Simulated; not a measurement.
# C on Mo(100): change of the work function, part 2 of 4

How does C on the hollow site change the work function of Mo(100) as the layer fills?

Plane-wave DFT, PBE, built-in PAW.

So far, work function, upper face (eV): step 2 (the clean slab) 3.83.

### Step 3. The covered slab, k-mesh 4×4×1, coverage 0.111 ML

System of this step: Mo36C (C/Mo(100)). The cell holds 37 atoms: 36 Mo and 1 C. Cell: a = 9.450 Å, b = 9.450 Å, c = 23.406 Å, α = 90.0°, β = 90.0°, γ = 90.0°. Vacuum lies along c.

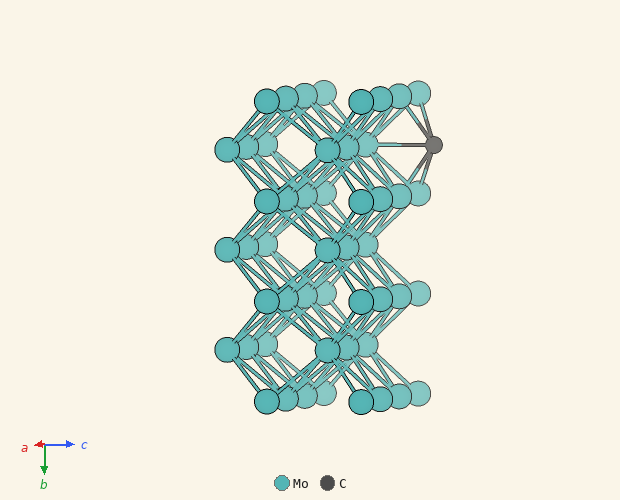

The cell of this step (molybdenum teal, carbon dark grey). Some periodic images of atoms are drawn too.

The clean slab as it ended is repeated in the plane and the adsorbate is set on one face; the cell's size fixes the coverage, and the k-mesh shrinks with it to keep the sampling density about even. Adsorbate and upper layers relax, since the dipole depends on the height.

Input file input.yaml:

```yaml
crystal:
  lattice:
    - [9.45, 0.0, 0.0]
    - [0.0, 9.45, 0.0]
    - [0.0, 0.0, 23.4056268313]
  atoms:
    - { symbol: Mo, position: [0.1666666667, 0.1666666667, 0.3845229211] }
    - { symbol: Mo, position: [0.0, 0.0, 0.4518144323] }
    - { symbol: Mo, position: [0.1666666667, 0.1666666667, 0.5219672998] }
    - { symbol: Mo, position: [0.0, 0.0, 0.5810071388] }
    - { symbol: Mo, position: [0.1666666667, 0.5, 0.3845229211] }
    - { symbol: Mo, position: [0.0, 0.3333333333, 0.4518144323] }
    - { symbol: Mo, position: [0.1666666667, 0.5, 0.5219672998] }
    - { symbol: Mo, position: [0.0, 0.3333333333, 0.5810071388] }
    - { symbol: Mo, position: [0.1666666667, 0.8333333333, 0.3845229211] }
    - { symbol: Mo, position: [0.0, 0.6666666667, 0.4518144323] }
    - { symbol: Mo, position: [0.1666666667, 0.8333333333, 0.5219672998] }
    - { symbol: Mo, position: [0.0, 0.6666666667, 0.5810071388] }
    - { symbol: Mo, position: [0.5, 0.1666666667, 0.3845229211] }
    - { symbol: Mo, position: [0.3333333333, 0.0, 0.4518144323] }
    - { symbol: Mo, position: [0.5, 0.1666666667, 0.5219672998] }
    - { symbol: Mo, position: [0.3333333333, 0.0, 0.5810071388] }
    - { symbol: Mo, position: [0.5, 0.5, 0.3845229211] }
    - { symbol: Mo, position: [0.3333333333, 0.3333333333, 0.4518144323] }
    - { symbol: Mo, position: [0.5, 0.5, 0.5219672998] }
    - { symbol: Mo, position: [0.3333333333, 0.3333333333, 0.5810071388] }
    - { symbol: Mo, position: [0.5, 0.8333333333, 0.3845229211] }
    - { symbol: Mo, position: [0.3333333333, 0.6666666667, 0.4518144323] }
    - { symbol: Mo, position: [0.5, 0.8333333333, 0.5219672998] }
    - { symbol: Mo, position: [0.3333333333, 0.6666666667, 0.5810071388] }
    - { symbol: Mo, position: [0.8333333333, 0.1666666667, 0.3845229211] }
    - { symbol: Mo, position: [0.6666666667, 0.0, 0.4518144323] }
    - { symbol: Mo, position: [0.8333333333, 0.1666666667, 0.5219672998] }
    - { symbol: Mo, position: [0.6666666667, 0.0, 0.5810071388] }
    - { symbol: Mo, position: [0.8333333333, 0.5, 0.3845229211] }
    - { symbol: Mo, position: [0.6666666667, 0.3333333333, 0.4518144323] }
    - { symbol: Mo, position: [0.8333333333, 0.5, 0.5219672998] }
    - { symbol: Mo, position: [0.6666666667, 0.3333333333, 0.5810071388] }
    - { symbol: Mo, position: [0.8333333333, 0.8333333333, 0.3845229211] }
    - { symbol: Mo, position: [0.6666666667, 0.6666666667, 0.4518144323] }
    - { symbol: Mo, position: [0.8333333333, 0.8333333333, 0.5219672998] }
    - { symbol: Mo, position: [0.6666666667, 0.6666666667, 0.5810071388] }
    - { symbol: C, position: [0.1666666667, 0.1666666667, 0.6154770789] }
kpoints:
  mp_grid: { grid: [4, 4, 1] }
hamiltonian:
  xc: pbe
scf:
  occupations: { method: fermi_dirac, width: 0.1 }
  convergence: { dr2_threshold: 1.0e-08 }
efield:
  axis: 3
  dipole_correction: true
  ramp_position: 0.97
  ramp_width: 0.06
relax:
  f_tol: 0.02
  max_steps: 60
  constraints:
    - { sites: [0, 1, 4, 5, 8, 9, 12, 13, 16, 17, 20, 21, 24, 25, 28, 29, 32, 33] }
output:
  write_potential: true
  write_density: true
  volumetric_format: npy
```

The run is started by

```sh
$ dft run input.yaml --threads 4 --pin off --max-ram 16384MiB --backend cpu --events-out ev --progress --plain --runs-dir out
```

Numbers of over 12 decimals in the logs are rounded to 6 here.

The program printed:

```text
[...]
Crystal: 37 atoms, lattice volume = 2090.181 Å³
Basis set: ecut = 420 eV, 40855 PW (Γ), exchange–correlation on 128×128×320 points (8 copies of the dense FFT grid, shifted against one another)
Bands: 305, of which v1, the nominal top of the filled ones, is band 254 counted from 1 (253 counted from 0)
Symmetry: 8 space group operations
[...]
k-points: 6 of 16
[...]
SCF iter   1: F=—  HF=-178631.479331 eV  |F-HF|=—  |Δ(HF+E_count)|=         —  Δρ=6.97e-3  dr2=2.38e0  ethr=1.77e-3  p=-0.074 e·Å  D=-6.42e-3 V/Å  ΔV_dip=0.15 eV  dr2_dipole=1.42e-1  V_vac-E_F(+/−)=4.32/4.17 eV  ⟨swp⟩=10.3  Hψ=8991  notcnv=0
[...]
SCF iter  11: F=-178631.242009 eV  HF=-178631.242009 eV  |F-HF|=8.56e-9  |Δ(HF+E_count)|=   2.30e-8  Δρ=3.13e-7  dr2=3.80e-9  ethr=1.97e-12  p=-0.069 e·Å  D=-5.99e-3 V/Å  ΔV_dip=0.14 eV  dr2_dipole=2.95e-11  V_vac-E_F(+/−)=4.01/3.87 eV  ⟨swp⟩=10.5  Hψ=12425  notcnv=0
SCF 1 converged in 11 iterations: F = -178631.242009 eV  dr2 = 3.80e-9
[...]
relax step   1: F+E_penalty+E_count = -178631.24200933 eV  Δ(F+E_penalty+E_count) = +0.000e0 eV  max|allowed force component| = 2.002e0 eV/Å  Δτ_max = 0.0000 Å  (11 SCF iters, accepted)
[...]
SCF iter  11: F=-178632.241600 eV  HF=-178632.241600 eV  |F-HF|=2.01e-9  |Δ(HF+E_count)|=   2.40e-8  Δρ=2.19e-7  dr2=2.14e-9  ethr=1.97e-12  p=-0.018 e·Å  D=-1.52e-3 V/Å  ΔV_dip=0.04 eV  dr2_dipole=4.57e-12  V_vac-E_F(+/−)=3.91/3.87 eV  ⟨swp⟩=9.7  Hψ=11709  notcnv=0
SCF 2 converged in 11 iterations: F = -178632.241600 eV  dr2 = 2.14e-9
relax step   2: F+E_penalty+E_count = -178632.24159970 eV  Δ(F+E_penalty+E_count) = -9.996e-1 eV  max|allowed force component| = 8.455e-1 eV/Å  Δτ_max = 0.1952 Å  (11 SCF iters, accepted)
SCF iter   1: F=—  HF=-178632.376960 eV  |F-HF|=—  |Δ(HF+E_count)|=         —  Δρ=4.25e-3  dr2=6.52e-1  ethr=9.36e-4  p=-0.018 e·Å  D=-1.52e-3 V/Å  ΔV_dip=0.04 eV  dr2_dipole=2.74e-2  V_vac-E_F(+/−)=3.91/3.88 eV  ⟨swp⟩=5.2  Hψ=3582  notcnv=0
[...]
SCF iter  10: F=-178632.313773 eV  HF=-178632.313773 eV  |F-HF|=1.40e-8  |Δ(HF+E_count)|=   3.21e-8  Δρ=3.48e-7  dr2=3.52e-9  ethr=1.97e-12  p=-0.012 e·Å  D=-1.08e-3 V/Å  ΔV_dip=0.03 eV  dr2_dipole=9.39e-11  V_vac-E_F(+/−)=3.90/3.87 eV  ⟨swp⟩=10.2  Hψ=12517  notcnv=0
SCF 3 converged in 10 iterations: F = -178632.313773 eV  dr2 = 3.52e-9
relax step   3: F+E_penalty+E_count = -178632.31377289 eV  Δ(F+E_penalty+E_count) = -7.217e-2 eV  max|allowed force component| = 3.742e-1 eV/Å  Δτ_max = 0.0749 Å  (10 SCF iters, accepted)
[...]
relax step   4: F+E_penalty+E_count = -178632.34646451 eV  Δ(F+E_penalty+E_count) = -3.269e-2 eV  max|allowed force component| = 1.495e-1 eV/Å  Δτ_max = 0.0510 Å  (9 SCF iters, accepted)
[...]
relax step   5: F+E_penalty+E_count = -178632.35070455 eV  Δ(F+E_penalty+E_count) = -4.240e-3 eV  max|allowed force component| = 6.207e-2 eV/Å  Δτ_max = 0.0183 Å  (8 SCF iters, accepted)
[...]
relax step   6: F+E_penalty+E_count = -178632.35308029 eV  Δ(F+E_penalty+E_count) = -2.376e-3 eV  max|allowed force component| = 3.094e-2 eV/Å  Δτ_max = 0.0247 Å  (9 SCF iters, accepted)
SCF iter   1: F=—  HF=-178632.352470 eV  |F-HF|=—  |Δ(HF+E_count)|=         —  Δρ=2.16e-4  dr2=2.31e-3  ethr=4.10e-6  p=-0.015 e·Å  D=-1.33e-3 V/Å  ΔV_dip=0.03 eV  dr2_dipole=1.04e-4  V_vac-E_F(+/−)=3.91/3.87 eV  ⟨swp⟩=2.0  Hψ=2918  notcnv=0
[...]
SCF iter   7: F=-178632.353565 eV  HF=-178632.353565 eV  |F-HF|=1.05e-8  |Δ(HF+E_count)|=   3.52e-8  Δρ=2.90e-7  dr2=3.16e-9  ethr=1.97e-12  p=-0.015 e·Å  D=-1.33e-3 V/Å  ΔV_dip=0.03 eV  dr2_dipole=6.15e-12  V_vac-E_F(+/−)=3.90/3.87 eV  ⟨swp⟩=10.2  Hψ=12508  notcnv=0
SCF 7 converged in 7 iterations: F = -178632.353565 eV  dr2 = 3.16e-9
relax step   7: F+E_penalty+E_count = -178632.35356526 eV  Δ(F+E_penalty+E_count) = -4.850e-4 eV  max|allowed force component| = 3.765e-3 eV/Å  Δτ_max = 0.0031 Å  (7 SCF iters, accepted)
NSCF: frozen V_eff on 6 k-points
the search or the solves at the SCF's close seem to have found levels that the self-consistency loop had missed (the run counts 1). By its estimate they hold 6.59e-10 electrons. The energies and the density leave them out; if the run goes on with those levels, later outputs use occupations computed again with them
SCF converged after 7 iterations
Free energy (F): -178632.353565 eV
[...]
Internal energy: -178630.994526 eV  (E = F + TS)
E sigma→0 (E₀):  -178631.674045 eV
Entropy (-TS):   -1.359040 eV (-36.731 meV/atom)
Fermi energy:    2.913129 eV
Dipole field:    D = -0.001330 V/Å  (p = -0.015368 e·Å, saw-weighted, corrected)
Work function:   Φ+ = 3.9047 eV   Φ− = 3.8736 eV
[...]
--- Forces (eV/Å), atoms counted from 1 ---
  atom   1  Mo    -0.00000000     0.00000000     1.45628656
  atom   2  Mo    -0.28314273    -0.28314273    -1.67299591
  atom   3  Mo    -0.00000000     0.00000000     0.00303585
  atom   4  Mo    -0.00093460    -0.00093460     0.00272747
  atom   5  Mo     0.00000000    -0.00414067     1.72412409
  atom   6  Mo    -0.28314273     0.28314273    -1.67299591
  atom   7  Mo     0.00000000     0.00296778     0.00032552
  atom   8  Mo    -0.00093460     0.00093460     0.00272747
  atom   9  Mo     0.00000000     0.00414067     1.72412409
  atom  10  Mo     0.07985689     0.00000000    -1.62656197
  atom  11  Mo     0.00000000    -0.00296778     0.00032552
  atom  12  Mo     0.00075993     0.00000000     0.00097621
  atom  13  Mo    -0.00414067     0.00000000     1.72412409
  atom  14  Mo     0.28314273    -0.28314273    -1.67299591
  atom  15  Mo     0.00296778     0.00000000     0.00032552
  atom  16  Mo     0.00093460    -0.00093460     0.00272747
  atom  17  Mo     0.02619363     0.02619363     1.67806176
  atom  18  Mo     0.28314273     0.28314273    -1.67299591
  atom  19  Mo     0.00070430     0.00070430    -0.00297727
  atom  20  Mo     0.00093460     0.00093460     0.00272747
  atom  21  Mo     0.02619363    -0.02619363     1.67806176
  atom  22  Mo    -0.07985689     0.00000000    -1.62656197
  atom  23  Mo     0.00070430    -0.00070430    -0.00297727
  atom  24  Mo    -0.00075993     0.00000000     0.00097621
  atom  25  Mo     0.00414067     0.00000000     1.72412409
  atom  26  Mo     0.00000000     0.07985689    -1.62656197
  atom  27  Mo    -0.00296778     0.00000000     0.00032552
  atom  28  Mo     0.00000000     0.00075993     0.00097621
  atom  29  Mo    -0.02619363     0.02619363     1.67806176
  atom  30  Mo     0.00000000    -0.07985689    -1.62656197
  atom  31  Mo    -0.00070430     0.00070430    -0.00297727
  atom  32  Mo     0.00000000    -0.00075993     0.00097621
  atom  33  Mo    -0.02619363    -0.02619363     1.67806176
  atom  34  Mo    -0.00000000     0.00000000    -1.86977317
  atom  35  Mo    -0.00070430    -0.00070430    -0.00297727
  atom  36  Mo    -0.00000000     0.00000000    -0.00042714
  atom  37  C      0.00000000     0.00000000    -0.00376457
  max |Σ_I F_I| component: 7.71e-5 eV/Å
--- Band table (eV; the first three rows and the last of 6) ---
  k-point 0: bands = [... 250 lower, 2.7258, 2.7529, 2.7529, 2.8279, 2.8279, 2.8573, 3.0170, 3.2346, ... 47 higher]
  k-point 1: bands = [... 250 lower, 2.6913, 2.7114, 2.8838, 2.9373, 2.9431, 3.0019, 3.0363, 3.0751, ... 47 higher]
  k-point 2: bands = [... 250 lower, 2.7329, 2.7734, 2.8133, 2.8428, 2.8762, 3.0120, 3.0708, 3.1452, ... 47 higher]
  k-point 5: bands = [... 250 lower, 2.6931, 2.7501, 2.8363, 2.8363, 2.8714, 2.8714, 2.8950, 3.0072, ... 47 higher]
--- Relaxed structure (7 steps of the walk, 7 accepted, 0 SCFs on fresh bases) ---
  F+E_penalty+E_count = -178632.35356526 eV   max|allowed force component| = 3.765e-3 eV/Å
  atoms:
    - { symbol: Mo, position: [0.166667, 0.166667, 0.3845229211] }
    - { symbol: Mo, position: [1.6666659794015235e-11, 1.6666659794015235e-11, 0.451814] }
    - { symbol: Mo, position: [0.166667, 0.166667, 0.514549] }
    - { symbol: Mo, position: [0.011811, 0.011811, 0.584160] }
    - { symbol: Mo, position: [0.166667, 0.500000, 0.3845229211] }
    - { symbol: Mo, position: [1.6666659794015235e-11, 0.333333, 0.451814] }
    - { symbol: Mo, position: [0.166667, 0.500237, 0.522674] }
    - { symbol: Mo, position: [0.011811, 0.321522, 0.584160] }
    - { symbol: Mo, position: [0.166667, 0.833333, 0.3845229211] }
    - { symbol: Mo, position: [1.6666659794015235e-11, 0.666667, 0.451814] }
    - { symbol: Mo, position: [0.166667, 0.833096, 0.522674] }
    - { symbol: Mo, position: [-0.0081738, 0.666667, 0.581121] }
    - { symbol: Mo, position: [0.500000, 0.166667, 0.3845229211] }
    - { symbol: Mo, position: [0.333333, 1.6666659794015235e-11, 0.451814] }
    - { symbol: Mo, position: [0.500237, 0.166667, 0.522674] }
    - { symbol: Mo, position: [0.321522, 0.011811, 0.584160] }
    - { symbol: Mo, position: [0.500000, 0.500000, 0.3845229211] }
    - { symbol: Mo, position: [0.333333, 0.333333, 0.451814] }
    - { symbol: Mo, position: [0.500004, 0.500004, 0.521780] }
    - { symbol: Mo, position: [0.321522, 0.321522, 0.584160] }
    - { symbol: Mo, position: [0.500000, 0.833333, 0.3845229211] }
    - { symbol: Mo, position: [0.333333, 0.666667, 0.451814] }
    - { symbol: Mo, position: [0.500004, 0.833329, 0.521780] }
    - { symbol: Mo, position: [0.341507, 0.666667, 0.581121] }
    - { symbol: Mo, position: [0.833333, 0.166667, 0.3845229211] }
    - { symbol: Mo, position: [0.666667, 1.6666659794015235e-11, 0.451814] }
    - { symbol: Mo, position: [0.833096, 0.166667, 0.522674] }
    - { symbol: Mo, position: [0.666667, -0.0081738, 0.581121] }
    - { symbol: Mo, position: [0.833333, 0.500000, 0.3845229211] }
    - { symbol: Mo, position: [0.666667, 0.333333, 0.451814] }
    - { symbol: Mo, position: [0.833329, 0.500004, 0.521780] }
    - { symbol: Mo, position: [0.666667, 0.341507, 0.581121] }
    - { symbol: Mo, position: [0.833333, 0.833333, 0.3845229211] }
    - { symbol: Mo, position: [0.666667, 0.666667, 0.451814] }
    - { symbol: Mo, position: [0.833329, 0.833329, 0.521780] }
    - { symbol: Mo, position: [0.666667, 0.666667, 0.580132] }
    - { symbol: C, position: [0.166667, 0.166667, 0.608759] }
```

Run time: 17 min. Hardware: 4 threads of Arm Neoverse V1, shared host; peak memory 11 GiB.

Relaxation path:

| step | energy less that of the first step (eV) | largest force component (eV/Å) |
| --- | --- | --- |
| 1 | 0.0000 | 2.0019 |
| 2 | -0.9996 | 0.8455 |
| 3 | -1.0718 | 0.3742 |
| 4 | -1.1045 | 0.1495 |
| 5 | -1.1087 | 0.0621 |
| 6 | -1.1111 | 0.0309 |
| 7 | -1.1116 | 0.0038 |

Forces are held to the 8 operations that the run works with; a distortion that breaks them can't arise in this run.

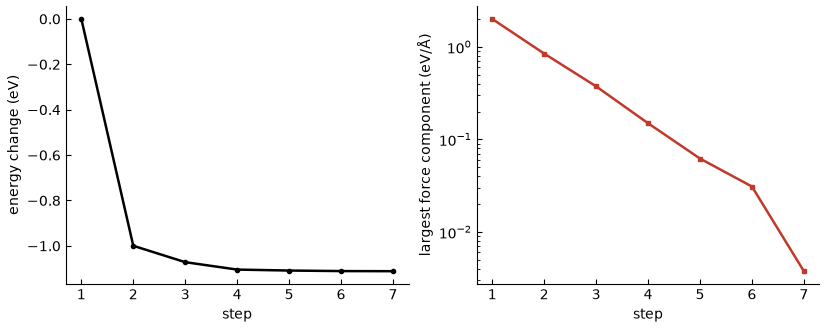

Energy and largest force along the relaxation.

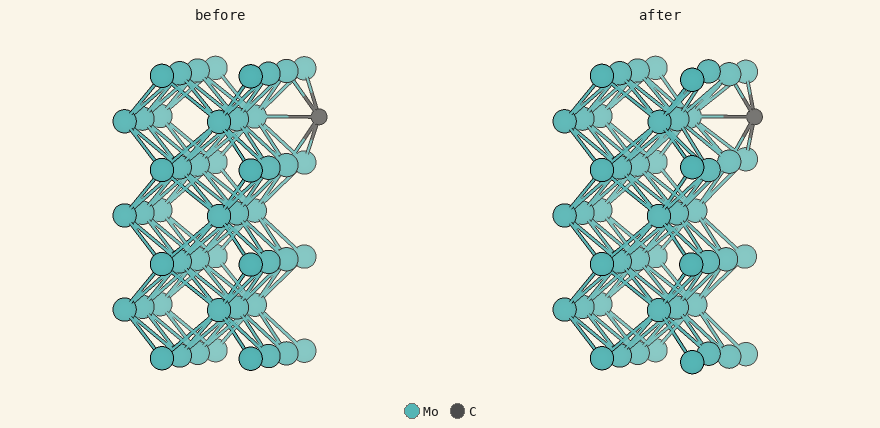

The structure before and after the relaxation, drawn at the same scale.

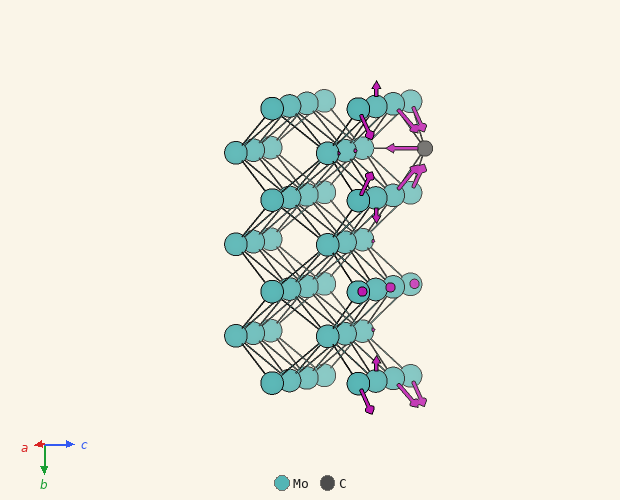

Displacements in the relaxation, exaggerated; the longest in the cell stands for 0.17 Å. Some periodic images of atoms are drawn too.

The atoms that moved most (Å):

| atom | dx | dy | dz | length |
| --- | --- | --- | --- | --- |
| Mo20 | -0.112 | -0.112 | 0.074 | 0.174 |
| Mo16 | -0.112 | 0.112 | 0.074 | 0.174 |
| Mo8 | 0.112 | -0.112 | 0.074 | 0.174 |
| Mo4 | 0.112 | 0.112 | 0.074 | 0.174 |
| Mo3 | 0.000 | 0.000 | -0.174 | 0.174 |
| C37 | 0.000 | 0.000 | -0.157 | 0.157 |
| Mo28 | 0.000 | -0.077 | 0.003 | 0.077 |
| Mo12 | -0.077 | 0.000 | 0.003 | 0.077 |

The relaxed structure:

```xyz
37
Lattice="9.4500 0.0000 0.0000 0.0000 9.4500 0.0000 0.0000 0.0000 23.4056" Properties=species:S:1:pos:R:3
Mo    1.5750    1.5750    9.0000
Mo    0.0000    0.0000   10.5750
Mo    1.5750    1.5750   12.0433
Mo    0.1116    0.1116   13.6726
Mo    1.5750    4.7250    9.0000
Mo    0.0000    3.1500   10.5750
Mo    1.5750    4.7272   12.2335
Mo    0.1116    3.0384   13.6726
Mo    1.5750    7.8750    9.0000
Mo    0.0000    6.3000   10.5750
Mo    1.5750    7.8728   12.2335
Mo   -0.0772    6.3000   13.6015
Mo    4.7250    1.5750    9.0000
Mo    3.1500    0.0000   10.5750
Mo    4.7272    1.5750   12.2335
Mo    3.0384    0.1116   13.6726
Mo    4.7250    4.7250    9.0000
Mo    3.1500    3.1500   10.5750
Mo    4.7250    4.7250   12.2126
Mo    3.0384    3.0384   13.6726
Mo    4.7250    7.8750    9.0000
Mo    3.1500    6.3000   10.5750
Mo    4.7250    7.8750   12.2126
Mo    3.2272    6.3000   13.6015
Mo    7.8750    1.5750    9.0000
Mo    6.3000    0.0000   10.5750
Mo    7.8728    1.5750   12.2335
Mo    6.3000   -0.0772   13.6015
Mo    7.8750    4.7250    9.0000
Mo    6.3000    3.1500   10.5750
Mo    7.8750    4.7250   12.2126
Mo    6.3000    3.2272   13.6015
Mo    7.8750    7.8750    9.0000
Mo    6.3000    6.3000   10.5750
Mo    7.8750    7.8750   12.2126
Mo    6.3000    6.3000   13.5784
C     1.5750    1.5750   14.2484
```

Numbers from this step:

| Property | Result |
| --- | --- |
| energy at zero smearing | -178631.6740 eV |
| work function, upper face | 3.905 eV |
| work function, lower face | 3.874 eV |
| dipole along the normal | -0.01537 e·Å |
| step between the vacuum levels | 0.03114 eV |

Running mean over 1.575 Å of the planar mean; the ramp of the sawtooth is left out. The electron's electrostatic potential energy less the Fermi level by z:

| z (Å) | electron's electrostatic potential energy less the Fermi level (eV) |
| --- | --- |
| 3 | 3.87 |
| 4 | 3.87 |
| 5 | 3.86 |
| 6 | 3.79 |
| 7 | 3.15 |
| 8 | -2.54 |
| 9 | -11.4 |
| 10 | -12.3 |
| 11 | -12.3 |
| 12 | -12.7 |
| 13 | -14.1 |
| 14 | -9.99 |
| 15 | 0.623 |
| 16 | 3.60 |
| 17 | 3.87 |
| 18 | 3.90 |
| 19 | 3.90 |
| 20 | 3.90 |

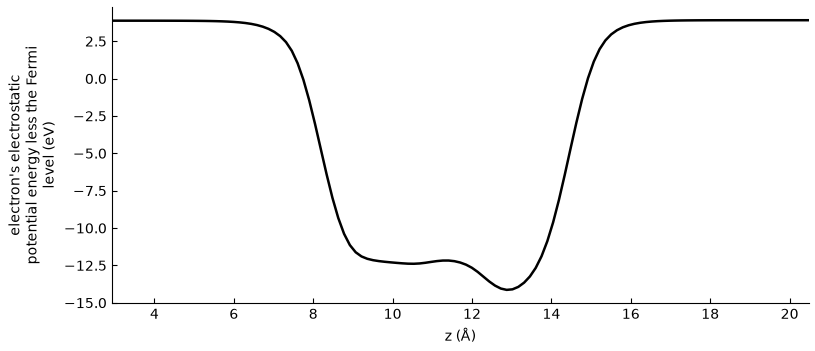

Electron's electrostatic potential energy less the Fermi level, plotted against z.

The relaxation took 7 steps and lowered the energy by 1.1 eV; the largest force on the free atoms ends at 0.0038 eV/Å.

The covered face has 3.90 eV, +0.07 eV against the clean one; the bare back face has moved by +0.01 eV, a measure of how thin the slab is.

(Continued in part 3 of 4.)

[Logs are printed without paths, hosts, clocks, repeated set-up lines and the standing remarks that a program may print on its own settings, such as how far it seeks lower states.]

[Hosts, paths, dates, database ids (printed as entryN), source tags and the programs' standing remarks are cut or masked in the printed files.]

[Maps of the electrostatic potential energy from the program leave out the sawtooth potential of an applied field or a dipole correction, so their vacuum need not be flat; planar profiles and work functions include it.]
